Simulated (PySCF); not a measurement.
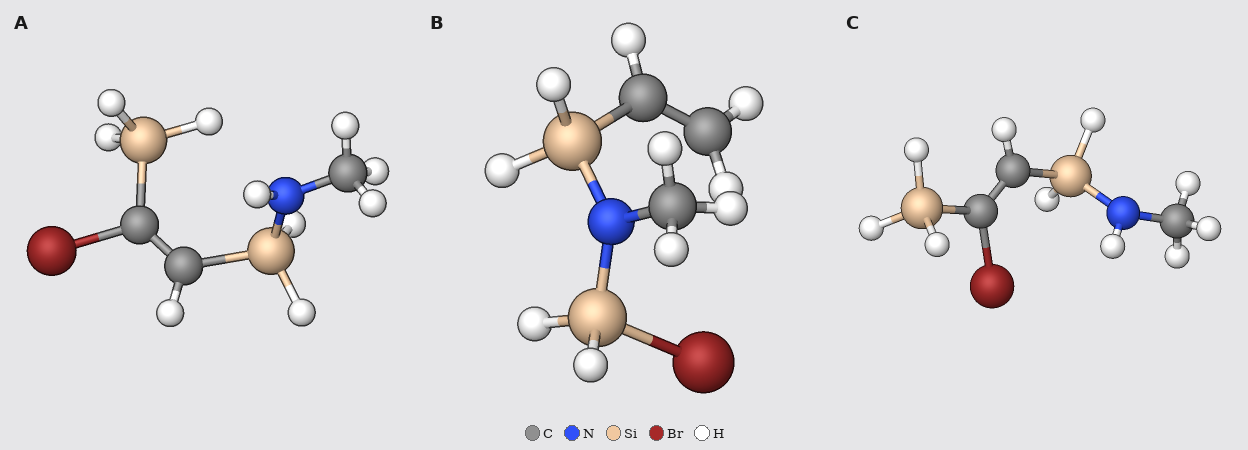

Source: calculation with PySCF.

```xyz
17
charge 0, multiplicity 1
C     1.7769   -1.3589   -0.6972
C     2.0314   -0.7477    0.4509
Si    0.9193    0.5084    1.3051
N    -0.7032    0.5159    0.6611
C    -1.5337   -0.6367    0.9527
Si   -1.2879    1.5861   -0.5457
Br   -1.3828    0.5284   -2.4918
H     0.8737   -1.1786   -1.2578
H     2.4586   -2.0701   -1.1394
H     2.9632   -0.9769    0.9560
H     0.7603    0.1741    2.7246
H     1.4121    1.8741    1.1162
H    -1.4252   -1.4130    0.1892
H    -2.5858   -0.3491    0.9979
H    -1.2541   -1.0651    1.9134
H    -2.6697    1.9407   -0.2551
H    -0.3601    2.6803   -0.7303
```

Which picture belongs to the input above?

Answer. B. The file holds C3H10BrNSi2, `C=C[SiH2]N(C)[SiH2]Br`.

Run times: 3 timed runs behind this (inputs of 17 atoms) needed 97 s to 1.8 min of wall time each, on one thread of Intel Xeon at 2.7 GHz. The hosts were shared with other jobs, which can slow a run.
